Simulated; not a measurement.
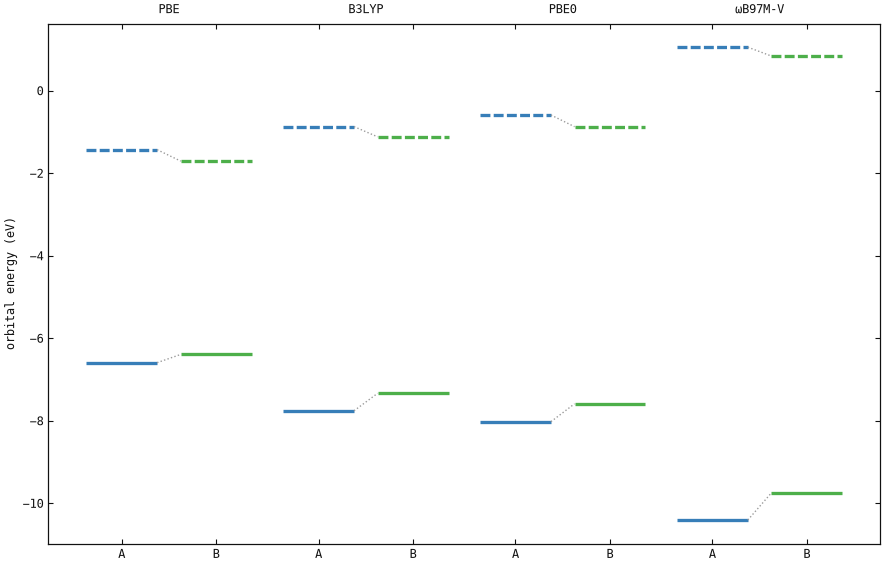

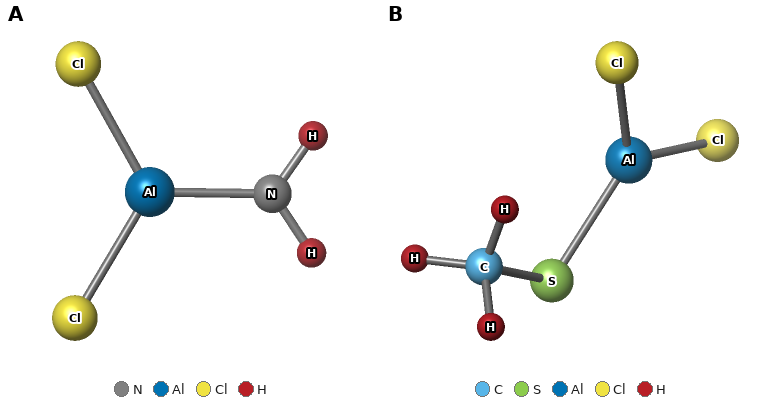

One change: A, AlNH₂Cl₂ (SMILES [NH2][Al]([Cl])[Cl]), becomes B, CH₃AlCl₂S (SMILES C[S][Al]([Cl])[Cl]). NH₂ on Al is replaced by CH₃S (bound through S). HOMO (solid) and LUMO (dashed) computed in def2-TZVPP at PBE0-D4/def2-TZVP geometries, both minima by their frequencies, gas phase. Empty levels above zero depend strongly on the basis.

> What does the change do to HOMO and LUMO?

PBE: the HOMO rises by 0.20 eV, the LUMO falls by 0.28 eV, and the separation goes from 5.16 to 4.68 eV. B3LYP: the HOMO rises by 0.42 eV, the LUMO falls by 0.25 eV, and the separation goes from 6.89 to 6.21 eV. PBE0: the HOMO rises by 0.43 eV, the LUMO falls by 0.28 eV, and the separation goes from 7.43 to 6.72 eV. ωB97M-V: the HOMO rises by 0.66 eV, the LUMO falls by 0.22 eV, and the separation goes from 11.46 to 10.59 eV.

> Do the functionals agree on the effect?

They agree on the direction for both levels; the HOMO shift lies between 0.20 and 0.66 eV and the LUMO shift between −0.28 and −0.22 eV, while the separations themselves differ by up to 6.3 eV between functionals.

Caveats: one conformer of each flexible molecule.
